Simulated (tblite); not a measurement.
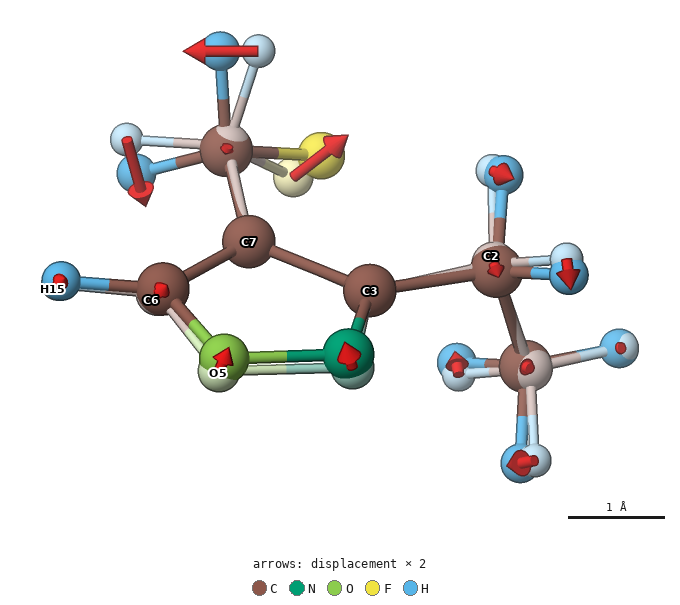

A relaxation of C$_{6}$H$_{8}$FNO (charge +1, multiplicity 2). The starting structure is drawn faded, the final one solid; red arrows show the displacements, magnified 2 times. The two geometries are superimposed by the best rigid fit.

A ball-and-stick model, seen from a free direction.

All numbers below come from GFN2-xTB geometry optimisation, gas phase in tblite 0.8.0. 

### Describe the change and its energy.

The largest move after the best rigid fit is that of an H atom, 0.46 Å. By element the largest moves are H 0.46 Å, F 0.41 Å, N 0.17 Å, O 0.14 Å, C 0.09 Å. Among the contacts that change: N–O 1.439 → 1.332 Å, C–O 1.382 → 1.313 Å, C–C 1.412 → 1.387 Å, C–C 1.493 → 1.475 Å. Bond angles that change, for instance: C–C–C 123.4° → 127.9°, N–C–C 111.5° → 107.3°, C–C–H 111.6° → 108.2°. Among other motions, torsion angles change about C–C by about 25°. Over 90 geometry steps the energy falls by 38.4 kJ/mol.

Cost: the GFN2-xTB geometry optimisation behind this (17 atoms in its input) took 0.46 s on one thread of Intel Xeon 6975P-C, with a peak memory of 0.18 GiB. The host was shared, so the time is rough.
